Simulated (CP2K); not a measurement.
# C2H6Si (vinylsilane): AM1

What is the vertical ionisation energy of C2H6Si (vinylsilane) at AM1? 

The calculation is run with CP2K 2026.2.

2 further runs of the same task are left out: 2 set aside as unsound or not needed.

### 1 Starting point

The species is C2H6Si (9 atoms), meant as a singlet with charge 0. SMILES: `C=C[SiH3]`. The coordinates come from a PBE0-D4/def2-TZVP relaxation.

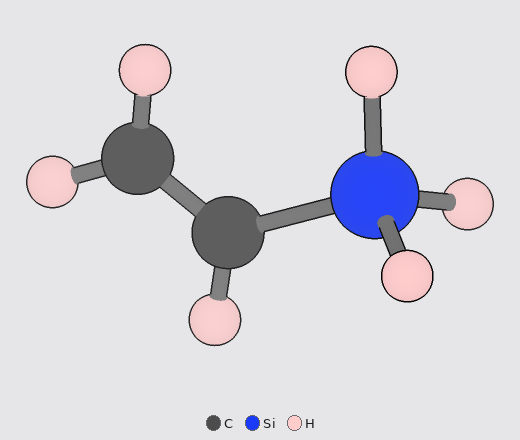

The structure, seen from a chosen angle (carbon dark grey, silicon blue, hydrogen pink).

### 2 The energy at AM1

The input, qs.inp:

```
&GLOBAL
   PROJECT qs
   RUN_TYPE ENERGY
   PRINT_LEVEL MEDIUM
&END GLOBAL

&FORCE_EVAL
   METHOD QS
   &DFT
      &QS
         METHOD AM1
         EPS_DEFAULT 1.0E-10
         &SE
            &COULOMB
               CUTOFF [angstrom] 50
               RC_RANGE [angstrom] 0
            &END COULOMB
            &EXCHANGE
               CUTOFF [angstrom] 50
               RC_RANGE [angstrom] 0
            &END EXCHANGE
         &END SE
      &END QS
      &POISSON
         PERIODIC NONE
         POISSON_SOLVER ANALYTIC
      &END POISSON
      &SCF
         SCF_GUESS ATOMIC
         EPS_SCF 1.0E-07
         MAX_SCF 40
         &OT
            MINIMIZER DIIS
            PRECONDITIONER FULL_ALL
         &END OT
         &OUTER_SCF
            EPS_SCF 1.0E-07
            MAX_SCF 5
         &END OUTER_SCF
      &END SCF
      &PRINT
         &MOMENTS
            PERIODIC F
            REFERENCE COM
            MAX_MOMENT 1
         &END MOMENTS
         &MO_CUBES
            NLUMO 1
            NHOMO -1
            WRITE_CUBE F
         &END MO_CUBES
         &HIRSHFELD OFF
         &END HIRSHFELD
      &END PRINT
   &END DFT
   &SUBSYS
      &CELL
         ABC 19.1 19.8 19.7
         PERIODIC NONE
      &END CELL
      &COORD
         C      8.356750    10.837100     8.655300
         C      8.999150    10.679400     9.809200
         Si     9.631050     9.034900    10.403700
         H      8.164750     9.999900     7.989700
         H      7.993750    11.805500     8.322100
         H      9.159850    11.558900    10.431200
         H     11.106250     9.073000    10.597400
         H      9.293850     7.994500     9.396300
         H      9.017250     8.672600    11.710300
      &END COORD
   &END SUBSYS
&END FORCE_EVAL
```

Launch:

```bash
$ OMP_NUM_THREADS=1 cp2k.psmp -i qs.inp -o qs.out
```

Standard output:

```text
CP2K| version string:                                       CP2K version 2026.2
[...]
 GLOBAL| Method name                                                        CP2K
[...]
 GLOBAL| Run type                                                         ENERGY
[...]
                             - Atoms:                                          9
[...]
                             - Spherical basis functions:                     18
[...]
 Number of electrons:                                                         18
[...]
     1 OT DIIS     0.15E+00    0.0     0.38347843       -12.0302483662 -1.20E+01
[...]
     5 OT DIIS     0.15E+00    0.0     0.00000007       -15.4938727776 -3.37E-12
  *** SCF run converged in     5 steps ***
  Core-core repulsion energy [eV]:                            825.44715468210904
  Core Hamiltonian energy [eV]:                              -618.84996077416986
  Two-electron integral energy [eV]:                        -1256.41382696851042
  Electronic energy [eV]:                                   -1247.05687425842530
  Total energy [eV]:                                         -421.60971957631614
  Atomic reference energy [eV]:                               422.08924753922054
  Heat of formation [kcal/mol]:                                11.05817840142806
[...]
 SE_DIPOLE| Moment [Debye]          0.14856232      -0.14301626       0.22840765
 SE_DIPOLE| Derivative [a.u.]       0.00000000       0.00000000       0.00000000
 *** WARNING in qs_scf_post_se.F:140 :: Printing of MO cube files not ***
 *** implemented for Semi-Empirical method.                           ***
 ENERGY| Total FORCE_EVAL ( QS ) energy [hartree]            -15.493872777614495
[...]
```

Run time: 1.6 s. Hardware: 1 thread of Intel Xeon at 2.70GHz, shared host; peak memory 0.19 GiB.

### 3 The doublet cation, same level

The input, calc.inp:

```
&FORCE_EVAL
  METHOD Quickstep
  &DFT
    CHARGE 1
    MULTIPLICITY 2
    SPIN_POLARIZED T
    &QS
      METHOD AM1
      EPS_DEFAULT 1.0E-10
      &SE
        &COULOMB
          CUTOFF [angstrom] 50
          RC_RANGE [angstrom] 0
        &END
        &EXCHANGE
          CUTOFF [angstrom] 50
          RC_RANGE [angstrom] 0
        &END
      &END
    &END
    &POISSON
      PERIODIC NONE
      POISSON_SOLVER ANALYTIC
    &END
    &SCF
      SCF_GUESS ATOMIC
      EPS_SCF 1.0E-07
      MAX_SCF 40
      &OT
        MINIMIZER DIIS
        PRECONDITIONER FULL_ALL
      &END
      &OUTER_SCF
        EPS_SCF 1.0E-07
        MAX_SCF 5
      &END
    &END
    &PRINT
      &MOMENTS
        PERIODIC F
        REFERENCE COM
        MAX_MOMENT 1
      &END
      &MO_CUBES
        NLUMO 1
        NHOMO -1
        WRITE_CUBE F
      &END
      &HIRSHFELD OFF
      &END
    &END
  &END
  &SUBSYS
    &CELL
      ABC 19.1 19.8 19.7
      PERIODIC NONE
    &END
    &COORD
      C      8.356750    10.837100     8.655300
      C      8.999150    10.679400     9.809200
      Si     9.631050     9.034900    10.403700
      H      8.164750     9.999900     7.989700
      H      7.993750    11.805500     8.322100
      H      9.159850    11.558900    10.431200
      H     11.106250     9.073000    10.597400
      H      9.293850     7.994500     9.396300
      H      9.017250     8.672600    11.710300
    &END
  &END
&END

&GLOBAL
  PROJECT_NAME calc
  RUN_TYPE ENERGY
  PRINT_LEVEL MEDIUM
&END
```

Launch:

```bash
$ OMP_NUM_THREADS=1 cp2k.psmp calc.inp > calc.out
```

Standard output:

```text
CP2K| version string:                                       CP2K version 2026.2
[...]
 GLOBAL| Method name                                                        CP2K
[...]
 GLOBAL| Run type                                                         ENERGY
[...]
                             - Atoms:                                          9
[...]
                             - Spherical basis functions:                     18
[...]
 Number of electrons:                                                          9
[...]
     1 OT DIIS     0.15E+00    0.0     0.19924097       -11.7150493451 -1.17E+01
[...]
    15 OT DIIS     0.15E+00    0.0     0.00000010       -15.1254345304 -3.57E-11
  *** SCF run converged in    15 steps ***
  Core-core repulsion energy [eV]:                            825.44715468210904
  Core Hamiltonian energy [eV]:                              -592.85741727060429
  Two-electron integral energy [eV]:                        -1288.34748482891382
  Electronic energy [eV]:                                   -1237.03115968506108
  Total energy [eV]:                                         -411.58400500295210
  Atomic reference energy [eV]:                               422.08924753922054
  Heat of formation [kcal/mol]:                               242.25666718726916
[...]
 SE_DIPOLE| Moment [Debye]          1.41488023      -2.68172682       1.69806796
 SE_DIPOLE| Derivative [a.u.]       0.00000000       0.00000000       0.00000000
 *** WARNING in qs_scf_post_se.F:140 :: Printing of MO cube files not ***
 *** implemented for Semi-Empirical method.                           ***
 ENERGY| Total FORCE_EVAL ( QS ) energy [hartree]            -15.125434530364220
[...]
```

Wall time 2.3 s (1 thread of Intel Xeon at 2.70GHz, shared host); peak memory 0.19 GiB.

### 4 Outcome

Level: AM1.

| quantity | value |
| --- | --- |
| singlet C2H6Si: total energy | -15.49387 Eh |
| singlet C2H6Si: dipole moment | 0.31 D |
| singlet C2H6Si: heat of formation | 11.1 kcal/mol |
| doublet cation: total energy | -15.12543 Eh |
| doublet cation: heat of formation | 242.3 kcal/mol |
| vertical ionisation energy (to the doublet cation) | 10.026 eV |

Removing an electron at fixed nuclei costs 10.03 eV (967 kJ/mol).
